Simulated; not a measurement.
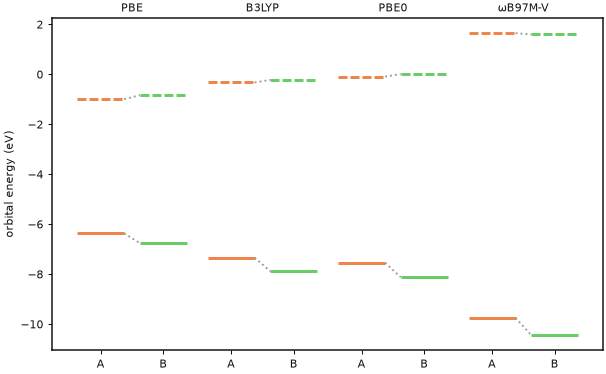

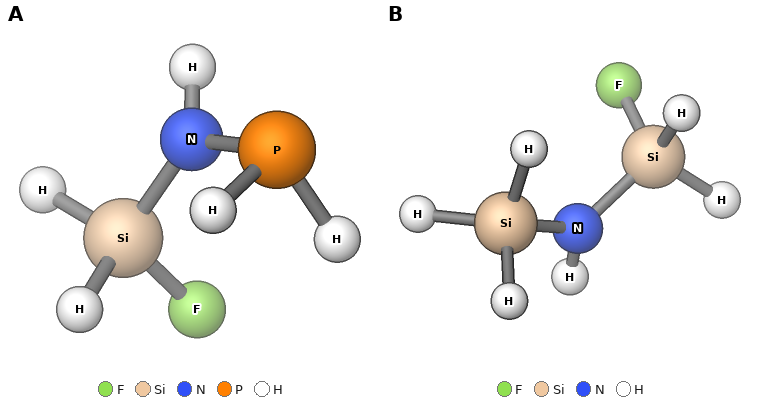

One change: A, SiPNH₅F (SMILES F[SiH2]NP), becomes B, Si₂NH₆F (SMILES F[SiH2]N[SiH3]). PH₂ on N is replaced by SiH₃. HOMO (solid) and LUMO (dashed) computed in def2-TZVPP at PBE0-D4/def2-TZVP geometries, both minima by their frequencies, gas phase. Empty levels above zero depend strongly on the basis.

Question: What does the change do to HOMO and LUMO?

Answer: PBE: the HOMO falls by 0.40 eV, the LUMO rises by 0.16 eV, and the separation goes from 5.37 to 5.93 eV. B3LYP: the HOMO falls by 0.55 eV, the LUMO rises by 0.10 eV, and the separation goes from 7.01 to 7.67 eV. PBE0: the HOMO falls by 0.58 eV, the LUMO rises by 0.10 eV, and the separation goes from 7.45 to 8.13 eV. ωB97M-V: the HOMO falls by 0.69 eV, the LUMO falls by 0.05 eV, and the separation goes from 11.40 to 12.04 eV.

Question: Do the functionals agree on the effect?

Answer: Not on every direction; the HOMO shift lies between −0.69 and −0.40 eV and the LUMO shift between −0.05 and 0.16 eV, while the separations themselves differ by up to 6.1 eV between functionals.

Caveats: one conformer of each flexible molecule.
